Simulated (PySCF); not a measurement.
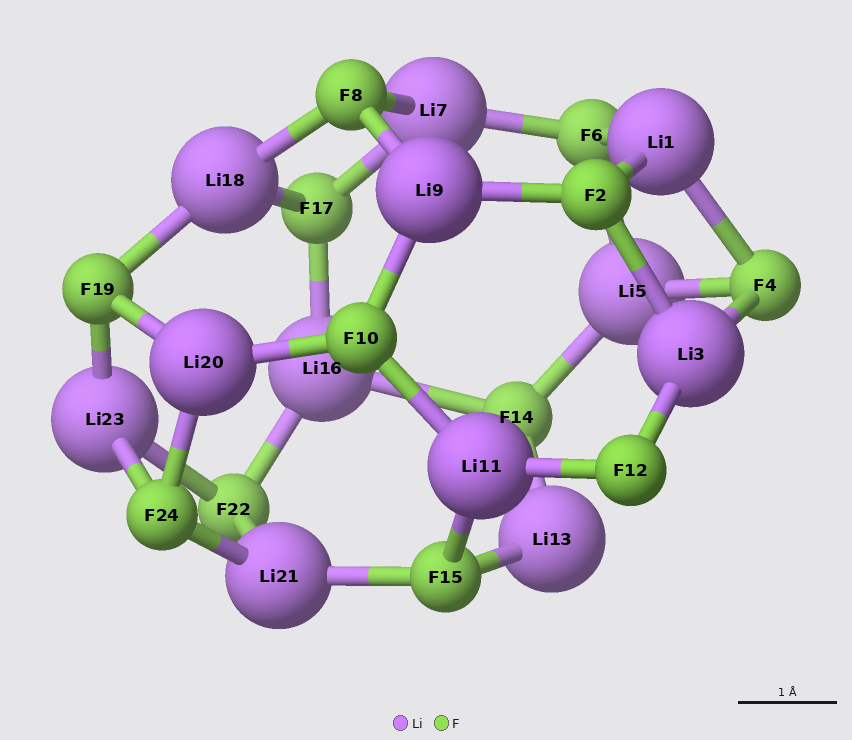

Atoms carry their numbers in the input. Geometry: a frame of a GFN2-xTB molecular-dynamics simulation, not a minimum.

### How are the neighbours of atom 6 arranged?

F6 has 3 neighbours (Li1 at 1.67, Li5 at 1.70, Li7 at 1.68 Å); the arrangement is trigonal pyramidal.

### How are the neighbours of atom 19 arranged?

F19 has 3 neighbours (Li18 at 1.78, Li20 at 1.78, Li23 at 1.58 Å); the arrangement is trigonal pyramidal.

### What is the geometry at Li20?

Li20 has 3 neighbours (F10 at 1.67, F19 at 1.78, F24 at 1.69 Å); the arrangement is trigonal pyramidal.

### How are the neighbours of atom 12 arranged?

F12 has 2 neighbours (Li3 at 1.76, Li11 at 1.68 Å); the arrangement is bent.

### Which bond is the longest?

F14–Li16, 2.075 Å.

### What is the dihedral angle F10–Li20–F24–Li23?

119° in size, that is anticlinal.

Time and hardware: the calculation behind this (24 atoms in its input) took 29 s of wall time on one thread of Intel Xeon Platinum 8488C, with a peak memory of 0.63 GiB. The host was shared, so the time is rough.
